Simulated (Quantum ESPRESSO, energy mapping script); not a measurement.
**From total energies to J, by hand: MnBr2 monolayer**

A handful of total energies of MnBr2 monolayer fix a spin model. One order is withheld as a test.

Calculated with Quantum ESPRESSO 7.5; PBEsol with U = 1 eV on Mn d, ortho-atomic projectors; plane waves, U on orthogonalised atomic orbitals unless named otherwise, collinear spin, no spin–orbit coupling.

## 1. Set-up

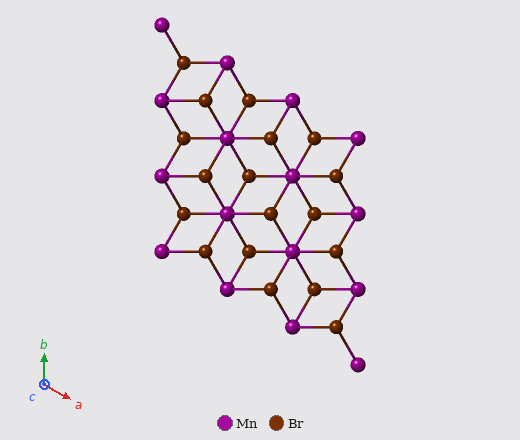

Start, viewed from above; manganese purple, bromine brown. 3×3×1 cells are drawn. Some periodic images of atoms are drawn too.

The cell holds 3 atoms: 1 Mn and 2 Br. Cell: a = 3.820 Å, b = 3.820 Å, c = 18.095 Å, α = 90.0°, β = 90.0°, γ = 120.0°. It derives from MnBr2. one layer cut from the bulk crystal, unrelaxed, 15 A of vacuum. Vacuum lies along c.

The potential files are GBRV's for PBEsol; pw.x takes the functional from them.

## 2. Two of the runs

The parallel order and one order with opposed moments, in one cell and on one mesh:

The input, pw.in:

```
&control
  calculation = 'scf'
  prefix = 'pw'
  outdir = './tmp/'
  pseudo_dir = './pseudo/'
  verbosity = 'low'
/
&system
  ibrav = 0
  nat = 9
  ntyp = 2
  ecutwfc = 45
  ecutrho = 360
  nbnd = 67
  occupations = 'smearing'
  smearing = 'fd'
  degauss = 0.00367493
  nspin = 2
  starting_magnetization(1) = 0.3000
/
&electrons
  conv_thr = 2.2e-08
  electron_maxstep = 120
  mixing_beta = 0.3
  mixing_mode = 'plain'
/
ATOMIC_SPECIES
  Mn 54.9380 Mn.upf
  Br 79.9040 Br.upf
CELL_PARAMETERS angstrom
  -0.00000000 6.61643404 0.00000000
  -5.72999996 9.92465106 0.00000000
  0.00000000 0.00000000 18.09500000
ATOMIC_POSITIONS crystal
  Mn 0.00000000 0.00000000 0.50000000
  Mn 0.00000000 0.33333333 0.50000000
  Mn 0.00000000 0.66666667 0.50000000
  Br 0.66666667 0.66666667 0.58552100
  Br 0.66666667 0.00000000 0.58552100
  Br 0.66666667 0.33333333 0.58552100
  Br 0.33333333 0.00000000 0.41447900
  Br 0.33333333 0.33333333 0.41447900
  Br 0.33333333 0.66666667 0.41447900
K_POINTS automatic
  7 7 1 0 0 0
HUBBARD {ortho-atomic}
U Mn-3d 1
```

On the command line:

```
$ OMP_NUM_THREADS=1 mpirun -n 8 pw.x -nk 8 -in pw.in > pw.out
```

Log:

```text
Program PWSCF v.7.5 starts
[...]
unit-cell volume          =    4629.4969 (a.u.)^3
     number of atoms/cell      =            9
[...]
number of electrons       =        87.00
     number of Kohn-Sham states=           67
     kinetic-energy cutoff     =      45.0000  Ry
     charge density cutoff     =     360.0000  Ry
     scf convergence threshold =      2.2E-08
[...]
xc contribution           =    -197.41729558 Ry
     ewald contribution        =     743.58333086 Ry
     Hubbard energy            =       0.03507775 Ry
     total magnetization       =    15.00 Bohr mag/cell
     absolute magnetization    =    15.00 Bohr mag/cell
     convergence has been achieved in  10 iterations
=------------------------------------------------------------------------------=
   JOB DONE.
=------------------------------------------------------------------------------=
[key lines of the parts left out:]
!    total energy              =    -876.73861522 Ry
the Fermi energy is    -1.3993 ev
```

It took 5.9 min on 8 MPI ranks of Arm Neoverse N1, shared host; peak memory 8 GiB; 47 min of CPU time.

pw.in: that of step 2 with these lines changed.

```diff
@@ -10,6 +10,6 @@
   nat = 9
-  ntyp = 2
+  ntyp = 3
   ecutwfc = 45
   ecutrho = 360
-  nbnd = 67
+  nbnd = 62
   occupations = 'smearing'
@@ -19,2 +19,3 @@
   starting_magnetization(1) = 0.3000
+  starting_magnetization(2) = -0.3000
 /
@@ -27,3 +28,4 @@
 ATOMIC_SPECIES
-  Mn 54.9380 Mn.upf
+  Mn1 54.9380 Mn.upf
+  Mn2 54.9380 Mn.upf
   Br 79.9040 Br.upf
@@ -34,5 +36,5 @@
 ATOMIC_POSITIONS crystal
-  Mn 0.00000000 0.00000000 0.50000000
-  Mn 0.00000000 0.33333333 0.50000000
-  Mn 0.00000000 0.66666667 0.50000000
+  Mn1 0.00000000 0.00000000 0.50000000
+  Mn1 0.00000000 0.33333333 0.50000000
+  Mn2 0.00000000 0.66666667 0.50000000
   Br 0.66666667 0.66666667 0.58552100
@@ -46,2 +48,3 @@
 HUBBARD {ortho-atomic}
-U Mn-3d 1
+U Mn1-3d 1
+U Mn2-3d 1
```

Log:

```text
[banner, memory and clock lines left out]
Program PWSCF v.7.5 starts
[...]
unit-cell volume          =    4629.4969 (a.u.)^3
     number of atoms/cell      =            9
[...]
number of electrons       =        87.00
     number of Kohn-Sham states=           62
     kinetic-energy cutoff     =      45.0000  Ry
     charge density cutoff     =     360.0000  Ry
[...]
The total energy is F=E-TS. E is the sum of the following terms:
     one-electron contribution =   -2850.42837811 Ry
     hartree contribution      =    1427.47202333 Ry
     xc contribution           =    -197.40391019 Ry
     ewald contribution        =     743.58333086 Ry
     Hubbard energy            =       0.03622835 Ry
     total magnetization       =     5.00 Bohr mag/cell
     absolute magnetization    =    14.43 Bohr mag/cell
     convergence has been achieved in  16 iterations
[key lines of the parts left out:]
!    total energy              =    -876.74070576 Ry
the Fermi energy is    -1.3150 ev
```

It took 8.9 min on 8 MPI ranks; peak memory 8 GiB.

At zero occupation width the energies are -11928.63655 and -11928.66499 eV for 3 Mn atoms, so ΔE = 1000 × (-11928.66499 − (-11928.63655)) / 3 = -9.48 meV a magnetic atom.

## 3. The orders used, and who is opposed

Each order is measured in this way from the parallel run of its own cell. n counts, for a mean magnetic atom, the neighbours of each shell whose moment is opposed.

| order | ΔE (meV) | n at 3.82 Å (of 6) | n at 6.62 Å (of 6) |
| --- | --- | --- | --- |
| compensated +− in cell A | ? | 4 | 4 |
| uncompensated ++− in cell B | -9.48 | 4 | 0 |
| uncompensated ++− in cell C | -7.02 | 2.67 | 4 |

Wanted: the couplings, and ΔE of the order “compensated +− in cell A”.

## 4. The equations

With E = −Σ J e·e over ordered pairs of unit vectors, an atom's energy is −Σ J (z − 2n), since each opposed neighbour turns +1 into −1. Against the parallel order, ΔE = 2 Σ n J:

- 8 J₁ = -9.48
- 5.34 J₁ + 8 J₂ = -7.02

Cramer's rule: the determinant of the left side is D = 64.00; with the column of each J replaced by the energies it is D₁ = -75.84 and D₂ = -5.537. So J₁ = -1.19 meV and J₂ = -0.0865 meV.

## 5. The order left out

ΔE = 8 × (-1.19) + 8 × (-0.0865) = -10.17 meV.

## 6. Summary of results

* J₁, Mn–Mn at 3.82 Å: -1.19 meV
* J₂, Mn–Mn at 6.62 Å: -0.0865 meV
* ΔE predicted for the withheld order: -10.2 meV
* ΔE of the withheld run: -8.25 meV

In words: The hand solution predicts -10.17 meV and the withheld run gave -8.25 meV, a miss of 1.92 meV on a scale of 9.48 meV. Farther shells, terms beyond the Heisenberg form or the mesh can cause that. A least-squares fit to all 3 orders gives -1.15 and 0.00184 meV. This set was picked because its moments stay put and its equations are well conditioned; many sets are less well behaved. Shells left out of the hand model add to these values wherever the orders used reverse them, so each J is partly a sum. A fit with one more shell, at 7.64 Å, gives -0.94, -0.087 and -0.24 meV and 23.5 K in mean field.

[Logs and program files are shortened in this print: banners, set-up blocks, solver, clock and traceback lines can be left out without a mark of their own.]

[Logs are printed without paths, hosts, clocks, repeated set-up lines and the standing remarks that a program may print on its own settings, such as how far it seeks lower states.]

[Hosts, paths, dates, database ids (printed as entryN), source tags and the programs' standing remarks are cut or masked in the printed files.]

[Where a cell is said to come from a database of computed structures, the database is the Materials Project.]
